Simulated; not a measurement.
**Stack of 1T-SnSe2 under 1T-ZrSSe, shifted by a third of the diagonal in a perpendicular field**

Wanted: the out-of-plane response of the stack of 1T-SnSe2 under 1T-ZrSSe, shifted by a third of the diagonal. A positive field points along +c.

Main program and level: unnamed code; plane-wave DFT, PBE-D3(BJ), built-in PAW.

## (1) Set-up

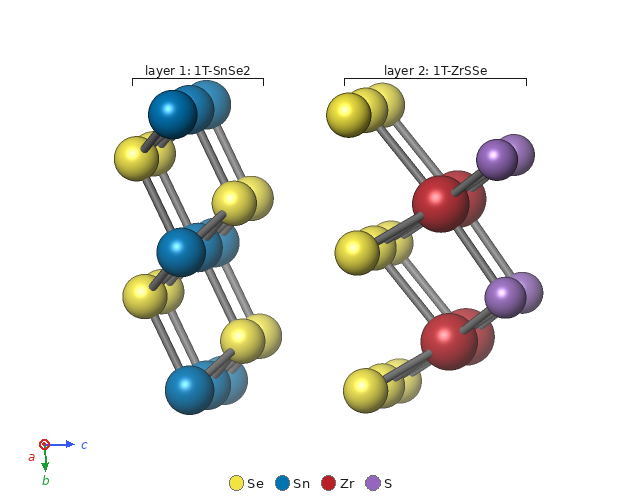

Start, viewed from the side, with the c axis across the page; selenium yellow, tin blue, zirconium red, sulfur purple. 2×2×1 cells are drawn. Bonds to atoms that aren't drawn are left out. Some periodic images of atoms are drawn too.

The cell holds 6 atoms: 3 Se, 1 Sn, 1 Zr and 1 S. Its edges and angles: a = 3.805 Å, b = 3.805 Å, c = 48.013 Å, α = 90.0°, β = 90.0°, γ = 120.0°. Regions: layer 1: 1T-SnSe2, 3 atoms (2 Se and 1 Sn); layer 2: 1T-ZrSSe, 3 atoms (1 Se, 1 Zr and 1 S). Vacuum lies along c.

## (2) Relaxing the slab

The starting cell is a guess, so the in-plane lattice and the atoms are relaxed first, with the slab cut off from its images along the normal.

Input file input.yaml:

```yaml
crystal:
  lattice:
    - [3.805, 0.0, 0.0]
    - [-1.9025, 3.2952266614, 0.0]
    - [0.0, 0.0, 48.0127468241]
  atoms:
    - { symbol: Se, position: [0.6666666667, 0.3333333333, 0.4113490959] }
    - { symbol: Sn, position: [0.0, 0.0, 0.4333275202] }
    - { symbol: Se, position: [0.3333333333, 0.6666666667, 0.4553059446] }
    - { symbol: Se, position: [0.0, 0.0, 0.5198721317] }
    - { symbol: Zr, position: [0.3333333333, 0.6666666667, 0.556834831] }
    - { symbol: S, position: [0.6666666667, 0.3333333333, 0.5886509041] }
  periodic: [true, true, false]
kpoints:
  mp_grid: { grid: [12, 12, 1] }
hamiltonian:
  xc: pbe
  dispersion: d3bj
scf:
  occupations: { method: fermi_dirac, width: 0.05 }
  convergence: { dr2_threshold: 1.0e-09 }
relax:
  f_tol: 0.004
  max_steps: 90
  cell: {}
output:
  write_potential: true
  write_density: true
  volumetric_format: npy
```

Command:

```bash
$ dft run input.yaml --threads 2 --pin off --max-ram 4096MiB --backend cpu --events-out ev --progress --plain --runs-dir out
```

Numbers of over 12 decimals in the logs are rounded to 6 here.

The log of the run:

```text
Warning: relax.cell: scf.convergence.dr2_threshold = 1e-9 eV is looser than the 1.75069111014e-10 eV advised for a relaxation that steers and ends on the stress (1e-10 eV for each atom of the cell: 6, times the square of relax.cell.stress_2d_tol = 0.05 N/m over 18.5 Å (the atoms' height at the walk's start and 5 Å past either face), 2.701e-2 GPa, over a crystal's default 0.05). What an SCF threshold leaves in a stress goes as its square root, and in the free energy as the threshold itself, and one threshold admits the most on a small cell: [figures from the program's tests cut] Set scf.convergence.dr2_threshold to 1.75069111014e-10 eV or tighter. [rest of the remark cut]
Engine: dft, x86_64-unknown-linux-gnu
Pseudopotentials: kind: paw
Pseudopotential: Se, paw, valence charge 16, recommended cutoff 420 eV (normal), Se.paw
Pseudopotential: Sn, paw, valence charge 14, recommended cutoff 420 eV (normal), Sn.paw
Pseudopotential: Zr, paw, valence charge 12, recommended cutoff 420 eV (normal), Zr.paw
Pseudopotential: S, paw, valence charge 6, recommended cutoff 420 eV (normal), S.paw
Functional definition: PBE
  parameter kappa = 0.804
  parameter beta = 0.066725
  exchange = pbe_x(kappa = kappa, mu = beta*pi^2/3)
  correlation = pbe_c(beta = beta)
Crystal: 6 atoms, lattice volume = 602.000 Å³
Basis set: ecut = 420 eV, 11801 PW (Γ), exchange–correlation on 54×54×648 points (8 copies of the dense FFT grid, shifted against one another)
Bands: 48, of which v1, the nominal top of the filled ones, is band 40 counted from 1 (39 counted from 0)
Symmetry: 6 space group operations
Space group: P3m1 (ITA 156), of the structure as read, at distance tolerance 8.4e-5 Å
k-points: 19 of 144 (time reversal used)
Non-local potential: Se, projectors of the file, l = 0: 2, l = 1: 2, l = 2: 3, l = 3: 1
Non-local potential: Sn, projectors of the file, l = 0: 2, l = 1: 2, l = 2: 2, l = 3: 2
Non-local potential: Zr, projectors of the file, l = 0: 3, l = 1: 2, l = 2: 2, l = 3: 2
Non-local potential: S, projectors of the file, l = 0: 2, l = 1: 2, l = 2: 2
PAW form: soft (Blöchl's): semilocal exchange-correlation on the pseudo side does not see the compensation charge
PAW one-centre angular grid: Se, 590 points (default); XC on 64 Gauss nodes
PAW one-centre angular grid: Sn, 590 points (default); XC on 64 Gauss nodes
PAW one-centre angular grid: Zr, 590 points (default); XC on 64 Gauss nodes
PAW one-centre angular grid: S, 110 points (default); XC on 64 Gauss nodes
Initial density: superposition of atomic densities (neutral atoms: chi_scale 0, normalization atom), corrected by the library's trained network
Initial wavefunctions: pseudopotential atomic-orbital guess
Functional: x = pbe(κ = 0.804, μ = 0.219515), c = pbe(β = 0.066725)
SCF iter   1: F=—  HF=-27520.902759 eV  |F-HF|=—  |Δ(HF+E_count)|=         —  Δρ=1.57e-3  dr2=7.66e-2  ethr=1.77e-3  ⟨swp⟩=16.4  Hψ=5651  notcnv=0  defer=5
preconditioner: auto → Resta (q_TF=auto, 1.949 Å⁻¹)  ε∞=2.0  [insulator: Δε(μ)=0.511 eV  Ē_g=8.698 eV  σ=0.050 eV  W_gap=0.99  n_scr=70 (ndim 8)  ℏωp=8.6 eV  f_vac=0.748  D(μ)=0.01/eV (n_scr^D=0)  ε∞_Penn≈2.0  vacuum switching on, ρ_ref=5.5e-3 e/Å³]
SCF iter   2: F=—  HF=-27520.900150 eV  |F-HF|=—  |Δ(HF+E_count)|=   2.61e-3  Δρ=1.37e-3  dr2=1.30e-1  ethr=9.57e-5  ⟨swp⟩=3.7  Hψ=2086  notcnv=0  defer=24
preconditioner: auto → LDOS  [insulator: Δε(μ)=0.282 eV  Ē_g=8.568 eV  σ=0.050 eV  W_gap=0.88  n_scr=70 (ndim 8)  ℏωp=8.6 eV  f_vac=0.749  D(μ)=0.24/eV (n_scr^D=4)  ε∞_Penn≈2.0  β→1.0]
SCF iter   3: F=—  HF=-27520.913519 eV  |F-HF|=—  |Δ(HF+E_count)|=   1.34e-2  Δρ=1.94e-3  dr2=2.09e-1  ethr=9.57e-5  ⟨swp⟩=3.9  Hψ=1561  notcnv=0  defer=24
SCF iter   4: F=—  HF=-27520.895516 eV  |F-HF|=—  |Δ(HF+E_count)|=   1.80e-2  Δρ=9.52e-4  dr2=3.87e-2  ethr=9.57e-5  ⟨swp⟩=2.5  Hψ=1405  notcnv=0  defer=23
SCF iter   5: F=—  HF=-27520.890915 eV  |F-HF|=—  |Δ(HF+E_count)|=   4.60e-3  Δρ=2.32e-4  dr2=3.34e-3  ethr=4.84e-5  ⟨swp⟩=2.7  Hψ=1321  notcnv=0  defer=23
SCF iter   6: F=—  HF=-27520.890437 eV  |F-HF|=—  |Δ(HF+E_count)|=   4.78e-4  Δρ=5.73e-5  dr2=8.64e-5  ethr=4.17e-6  ⟨swp⟩=2.8  Hψ=1288  notcnv=0  defer=23
SCF iter   7: F=—  HF=-27520.890422 eV  |F-HF|=—  |Δ(HF+E_count)|=   1.49e-5  Δρ=2.03e-5  dr2=7.61e-6  ethr=1.08e-7  ⟨swp⟩=3.4  Hψ=1794  notcnv=0  defer=23
SCF iter   8: F=—  HF=-27520.890419 eV  |F-HF|=—  |Δ(HF+E_count)|=   2.84e-6  Δρ=9.91e-6  dr2=8.75e-7  ethr=9.51e-9  ⟨swp⟩=3.1  Hψ=1629  notcnv=0  defer=23
SCF iter   9: F=—  HF=-27520.890571 eV  |F-HF|=—  |Δ(HF+E_count)|=   1.52e-4  Δρ=3.56e-6  dr2=1.18e-7  ethr=1.09e-9  ⟨swp⟩=3.3  Hψ=1513  notcnv=0  defer=23
SCF iter  10: F=—  HF=-27520.890571 eV  |F-HF|=—  |Δ(HF+E_count)|=   8.15e-8  Δρ=1.05e-6  dr2=1.71e-8  ethr=1.47e-10  ⟨swp⟩=3.3  Hψ=1579  notcnv=0  defer=23
SCF iter  11: F=—  HF=-27520.890571 eV  |F-HF|=—  |Δ(HF+E_count)|=   3.26e-8  Δρ=2.72e-7  dr2=3.13e-9  ethr=2.14e-11  ⟨swp⟩=3.0  Hψ=1442  notcnv=0  defer=23
SCF iter  12: F=-27520.890571 eV  HF=-27520.890571 eV  |F-HF|=4.07e-10  |Δ(HF+E_count)|=   4.69e-9  Δρ=7.30e-8  dr2=5.47e-11  ethr=1.25e-12  ⟨swp⟩=11.7  Hψ=6465  notcnv=0
SCF 1 converged in 12 iterations: F = -27520.890571 eV  dr2 = 5.47e-11
  greatest PAW one-centre occupation: 1.000 electrons in one spin orbital (limit 2), on the Se atom at site 2 (counted from 0), in its partial waves of l = 2
relax step   1: F+E_penalty+E_count = -27520.89057068 eV  Δ(F+E_penalty+E_count) = +0.000e0 eV  max|allowed force component| = 5.998e0 eV/Å  Δτ_max = 0.0000 Å  P = +16.847 N/m  Ω = 602.000 Å³  fix = [c, alpha, beta]  reactions: c +0.000 N/m  (12 SCF iters, accepted)
Crystal: 6 atoms, lattice volume = 608.525 Å³
Basis set: ecut = 420 eV, 11873 PW (Γ), exchange–correlation on 54×54×648 points (8 copies of the dense FFT grid, shifted against one another)
Initial density: handed on by an earlier stage of this run
Initial wavefunctions: those handed on with the density
iter 1 solved again at ethr=1.20e-4 eV; its pass at ethr=3.10e-3 eV (dr2=9.58e-2 eV) is discarded
SCF iter   1: F=—  HF=-27523.053250 eV  |F-HF|=—  |Δ(HF+E_count)|=         —  Δρ=3.57e-3  dr2=9.48e-2  ethr=1.20e-4  ⟨swp⟩=3.4  Hψ=5813  notcnv=0
preconditioner: auto → Resta (q_TF=auto, 1.945 Å⁻¹)  ε∞=2.0  [insulator: Δε(μ)=0.658 eV  Ē_g=8.442 eV  σ=0.050 eV  W_gap=1.00  n_scr=70 (ndim 8)  ℏωp=8.5 eV  f_vac=0.747  D(μ)=0.01/eV (n_scr^D=0)  ε∞_Penn≈2.0  vacuum switching on, ρ_ref=5.2e-3 e/Å³]
SCF iter   2: F=—  HF=-27523.033702 eV  |F-HF|=—  |Δ(HF+E_count)|=   1.95e-2  Δρ=1.77e-3  dr2=1.83e-2  ethr=1.18e-4  ⟨swp⟩=4.3  Hψ=1620  notcnv=0  defer=1
[...]
relax step   4: F+E_penalty+E_count = -27524.48242592 eV  Δ(F+E_penalty+E_count) = -3.143e-1 eV  max|allowed force component| = 1.492e-1 eV/Å  Δτ_max = 0.1943 Å  P = -0.049 N/m  Ω = 591.305 Å³  energy of the carried Pulay correction = +6.916e-4 eV  fix = [c, alpha, beta]  reactions: c -0.000 N/m  (11 SCF iters, accepted)
[...]
relax step   5: F+E_penalty+E_count = -27524.49398835 eV  Δ(F+E_penalty+E_count) = -1.156e-2 eV  max|allowed force component| = 1.133e-1 eV/Å  Δτ_max = 0.1948 Å  P = -0.231 N/m  Ω = 591.010 Å³  energy of the carried Pulay correction = +7.108e-4 eV  fix = [c, alpha, beta]  reactions: c -0.000 N/m  (12 SCF iters, accepted)
[...]
relax step   6: F+E_penalty+E_count = -27524.49893129 eV  Δ(F+E_penalty+E_count) = -4.943e-3 eV  max|allowed force component| = 2.981e-2 eV/Å  Δτ_max = 0.0554 Å  P = -0.079 N/m  Ω = 587.850 Å³  energy of the carried Pulay correction = +9.177e-4 eV  fix = [c, alpha, beta]  reactions: c -0.000 N/m  (11 SCF iters, accepted)
[...]
relax step   7: F+E_penalty+E_count = -27524.49947240 eV  Δ(F+E_penalty+E_count) = -5.411e-4 eV  max|allowed force component| = 1.221e-2 eV/Å  Δτ_max = 0.0255 Å  P = -0.013 N/m  Ω = 588.132 Å³  energy of the carried Pulay correction = +8.991e-4 eV  fix = [c, alpha, beta]  reactions: c -0.000 N/m  (10 SCF iters, accepted)
[...]
relax step   8: F+E_penalty+E_count = -27524.49947223 eV  Δ(F+E_penalty+E_count) = +1.652e-7 eV  max|allowed force component| = 1.164e-2 eV/Å  Δτ_max = 0.0020 Å  P = +0.023 N/m  Ω = 588.204 Å³  energy of the carried Pulay correction = +8.944e-4 eV  fix = [c, alpha, beta]  reactions: c +0.000 N/m  (8 SCF iters, accepted)
[...]
relax step   9: F+E_penalty+E_count = -27524.49947845 eV  Δ(F+E_penalty+E_count) = -6.214e-6 eV  max|allowed force component| = 6.421e-4 eV/Å  Δτ_max = 0.0009 Å  P = -0.000 N/m  Ω = 588.233 Å³  energy of the carried Pulay correction = +8.925e-4 eV  fix = [c, alpha, beta]  reactions: c -0.000 N/m  (7 SCF iters, accepted)
Initial wavefunctions: pseudopotential atomic-orbital guess (no wavefunctions were taken with the density)
iter 1 solved again at ethr=5.68e-7 eV; its pass at ethr=3.10e-3 eV (dr2=4.54e-4 eV) is discarded
SCF iter   1: F=—  HF=-27524.498800 eV  |F-HF|=—  |Δ(HF+E_count)|=         —  Δρ=1.09e-5  dr2=1.13e-7  ethr=5.68e-7  ⟨swp⟩=5.8  Hψ=8739  notcnv=0
eigensolver tolerance schedule: the retry pair's looser diagonalisation over-reported the residual by 4025.87 of it (diagonalisation noise at 2.82 of the residual, at the tolerance the schedule requests for it); recorded, not acted on — ethr = c·dr2/N_el stays at c = 1.0e-1
SCF iter   2: F=—  HF=-27524.498923 eV  |F-HF|=—  |Δ(HF+E_count)|=   1.24e-4  Δρ=5.54e-6  dr2=5.51e-8  ethr=1.41e-10  ⟨swp⟩=5.3  Hψ=3073  notcnv=0
SCF iter   3: F=—  HF=-27524.498924 eV  |F-HF|=—  |Δ(HF+E_count)|=   7.43e-8  Δρ=2.62e-6  dr2=1.36e-7  ethr=6.88e-11  ⟨swp⟩=3.4  Hψ=1544  notcnv=0
SCF iter   4: F=—  HF=-27524.498924 eV  |F-HF|=—  |Δ(HF+E_count)|=  8.08e-10  Δρ=1.33e-6  dr2=1.53e-8  ethr=6.88e-11  ⟨swp⟩=2.3  Hψ=1170  notcnv=0
SCF iter   5: F=—  HF=-27524.498924 eV  |F-HF|=—  |Δ(HF+E_count)|=   2.60e-9  Δρ=5.32e-7  dr2=2.09e-9  ethr=1.92e-11  ⟨swp⟩=2.4  Hψ=1160  notcnv=0
SCF iter   6: F=—  HF=-27524.498924 eV  |F-HF|=—  |Δ(HF+E_count)|=  6.11e-10  Δρ=2.28e-7  dr2=1.01e-9  ethr=1.25e-12  ⟨swp⟩=15.8  Hψ=6668  notcnv=0
SCF iter   7: F=-27524.498924 eV  HF=-27524.498924 eV  |F-HF|=0.00e0  |Δ(HF+E_count)|=  4.29e-10  Δρ=1.01e-7  dr2=1.28e-10  ethr=1.25e-12  ⟨swp⟩=8.1  Hψ=4418  notcnv=0
SCF 10 converged in 7 iterations: F = -27524.498924 eV  dr2 = 1.28e-10
relax step  10: F+E_penalty+E_count = -27524.49892356 eV  Δ(F+E_penalty+E_count) = +5.549e-4 eV  max|allowed force component| = 6.449e-4 eV/Å  Δτ_max = 0.0000 Å  P = -0.020 N/m  Ω = 588.233 Å³  fix = [c, alpha, beta]  reactions: c -0.000 N/m  stress off target by 1.99e-2 N/m on what of the cell is left free  SCF on the basis re-selected at this cell (its energy is not comparable with the rows above)  (7 SCF iters)
basis re-selected at this cell: Δ(F+E_penalty+E_count) = +5.549e-4 eV, ΔP = -0.019 N/m vs the last step (what re-selecting the basis moved, of the pressure what is left beyond the Pulay correction that the steps carried, after the strain that the cell walked since its last selection, with what the two solves' SCF thresholds leave and, on support functions, any second-order correction that the steps lacked; it is no m [...]
WARN: The output density's exchange-correlation potential varies sharply where the density is thin. Do not read a vacuum level from v_tot or v_xc, or from such a field of the output density. On a cell that repeats whose density bears no net charge and no dipole along the vacuum's axis use v_es (v_loc + v_h of the components); under efield.dipole_correction with no amplitude use v_es + v_field, which holds any externa [...]
SCF converged after 7 iterations
Free energy (F): -27524.498924 eV
Harris-Foulkes:  -27524.498924 eV  (|F-HF|=0.00e0)
Internal energy: -27524.498623 eV  (E = F + TS)
E sigma→0 (E₀):  -27524.498773 eV
Entropy (-TS):   -0.000301 eV (-0.050 meV/atom)
Fermi energy:    -5.466635 eV
--- Per-component energies (eV) ---
  E_band       = -2501.294793
  E_kinetic    = 982.763850
  E_local      = -406241.740625  (includes V_loc(G=0)·N_el)
  E_nonlocal   = -1712.105976
  E_hartree    = 202464.143039
  E_xc         = -953.581268
  E_vxc        = -668.736505  (∫ρ·V_xc dr)
  E_paw        = -13428.358081  (= ΣΔE_a)
  E_vpaw       = 210.243051  (= ΣTr[D̂ρ^β])
  E_aug_tail   = -0.001791  (compensation charges beyond the density's cutoff)
  E_ewald      = 191366.232105
  E_disp       = -1.849875  (pairwise vdW)
  E_smearing   = -0.000301  (= −TS)
  E_closure    = -0.000000  (closes the sum)
  Σ components = -27524.498924   (vs F -27524.498924, Δ=0.00e0)
--- Forces (eV/Å), atoms counted from 1 ---
  atom   1  Se     0.00000000    -0.00000000    -0.00007740
  atom   2  Sn    -0.00000000    -0.00000000    -0.00001830
  atom   3  Se     0.00000000     0.00000000     0.00010883
  atom   4  Se     0.00000000     0.00000000     0.00012990
  atom   5  Zr     0.00000000    -0.00000000    -0.00064501
  atom   6  S      0.00000000    -0.00000000     0.00050121
  max |Σ_I F_I| component: 7.66e-7 eV/Å
--- 2D stress c σ (N/m, compression-positive) ---
       -0.019856      -0.000000      -0.000000
       -0.000000      -0.019856      -0.000000
       -0.000000      -0.000000      -0.000000
  P = ½ c Tr σ = -0.0199 N/m
--- Band table (eV; the first three rows and the last of 19) ---
  k-point 0: bands = [... 36 lower, -5.9769, -5.9769, -5.8001, -5.8001, -4.6604, -4.6604, -4.0046, -3.6457, ... 4 higher]
  k-point 1: bands = [... 36 lower, -6.4158, -6.1918, -6.1036, -5.7589, -4.5816, -4.4013, -3.7585, -3.4273, ... 4 higher]
  k-point 2: bands = [... 36 lower, -6.8924, -6.5674, -6.1942, -5.7876, -4.6379, -3.9370, -3.5022, -3.2993, ... 4 higher]
  k-point 18: bands = [... 36 lower, -7.8992, -7.8885, -6.8474, -6.7350, -4.1284, -3.9956, -3.3591, -3.1503, ... 4 higher]
  the weakly bound empty levels are not read free of the cell's end (no_gap_told)
--- Relaxed structure (9 steps of the walk, 9 accepted, 1 SCFs on fresh bases) ---
  F+E_penalty+E_count = -27524.49892356 eV   max|allowed force component| = 6.449e-4 eV/Å   (the final SCF, on the basis selected at the relaxed cell)
  cell:  # Å, volume = 588.2327 Å³
    - [3.761240, 0.0, 0]
    - [-1.880620, 3.257329, 0]
    - [0, 0, 48.0127468241]
  atoms:
    - { symbol: Se, position: [0.666667, 0.333333, 0.396365] }
    - { symbol: Sn, position: [0, 0, 0.430090] }
    - { symbol: Se, position: [0.333333, 0.666667, 0.463856] }
    - { symbol: Se, position: [0, 0, 0.526321] }
    - { symbol: Zr, position: [0.333333, 0.666667, 0.560111] }
    - { symbol: S, position: [0.666667, 0.333333, 0.588599] }
```

It took 10 min on 2 threads of Intel Xeon at 2.50GHz (Skylake/Cascade Lake), shared host; peak memory 1.1 GiB; 20 min of CPU time.

Relaxation path:

| step | energy less that of the first step (eV) | largest force component (eV/Å) | volume (Å³) |
| --- | --- | --- | --- |
| 1 | 0.0000 | 5.9983 | 602.00 |
| 2 | -2.1406 | 3.7181 | 608.52 |
| 3 | -3.2775 | 1.7090 | 604.57 |
| 4 | -3.5919 | 0.1492 | 591.31 |
| 5 | -3.6034 | 0.1133 | 591.01 |
| 6 | -3.6084 | 0.0298 | 587.85 |
| 7 | -3.6089 | 0.0122 | 588.13 |
| 8 | -3.6089 | 0.0116 | 588.20 |
| 9 | -3.6089 | 0.0006 | 588.23 |
| 10* | -3.6084 | 0.0006 | 588.23 |

Relaxation steps marked * repeat the geometry before them on a plane-wave basis chosen anew for their cell, so energy and pressure can jump there.

The run keeps the 6 symmetry operations that it works with, so distortions that break them were not tested.

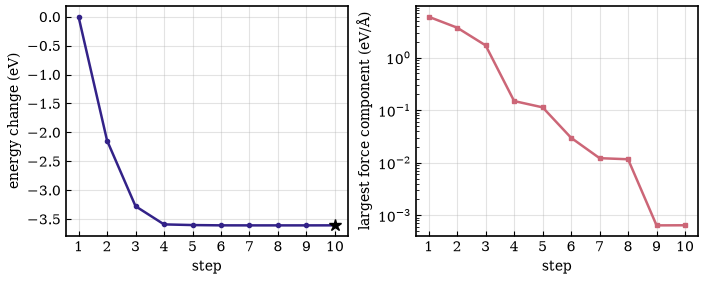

Energy and largest force along the relaxation. Stars mark steps on a basis chosen anew.

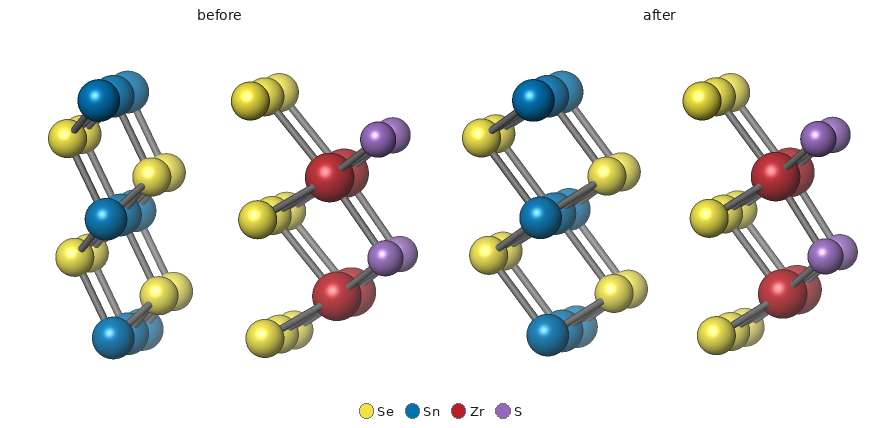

Before and after, at one scale. Bonds to atoms that aren't drawn are left out.

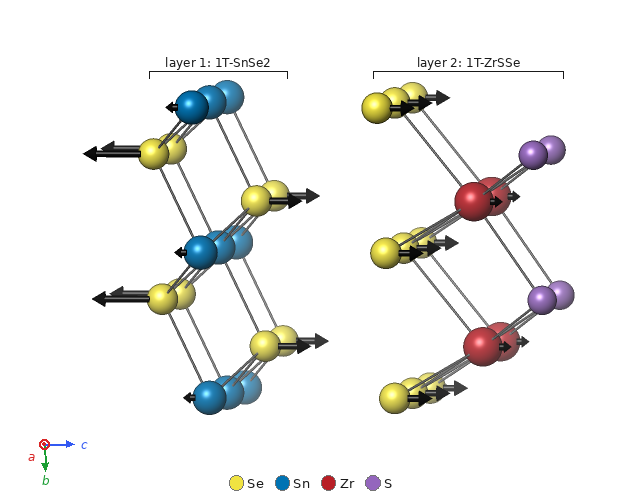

Displacements in the relaxation, exaggerated, measured against the changing cell; the longest in the cell stands for 0.72 Å. Bonds to atoms that aren't drawn are left out. 2×2×1 cells are drawn. Some periodic images of atoms are drawn too.

```csv
cell as run,before,after,change
a (Å),3.805,3.761,-1.2 %
b (Å),3.805,3.761,-1.2 %
```

The atoms that moved most (Å, along periodic axes as changes of fractional coordinates times the final cell, across vacuum about the mean position):

| atom | dx | dy | dz | length |
| --- | --- | --- | --- | --- |
| Se1 | 0.000 | 0.000 | -0.719 | 0.719 |
| Se3 | 0.000 | 0.000 | 0.411 | 0.411 |
| Se4 | 0.000 | 0.000 | 0.310 | 0.310 |
| Zr5 | 0.000 | 0.000 | 0.157 | 0.157 |
| Sn2 | 0.000 | 0.000 | -0.155 | 0.155 |

Final coordinates:

```xyz
6
Lattice="3.7612 0.0000 0.0000 -1.8806 3.2573 0.0000 0.0000 0.0000 48.0127" Properties=species:S:1:pos:R:3
Se    1.8806    1.0858   19.0306
Sn    0.0000    0.0000   20.6498
Se    0.0000    2.1716   22.2710
Se    0.0000    0.0000   25.2701
Zr    0.0000    2.1716   26.8924
S     1.8806    1.0858   28.2602
```

This step gave:

```
energy at zero smearing : -27524.4988 eV
```

The lattice constant a goes from 3.805 to 3.761 Å.

[end of part 1 of 2]

[Logs are printed without paths, hosts, clocks, repeated set-up lines and the standing remarks that a program may print on its own settings, such as how far it seeks lower states.]

[Hosts, paths, dates, database ids (printed as entryN), source tags and the programs' standing remarks are cut or masked in the printed files.]

[Maps of the electrostatic potential energy from the program leave out the sawtooth potential of an applied field or a dipole correction, so their vacuum need not be flat; planar profiles and work functions include it.]
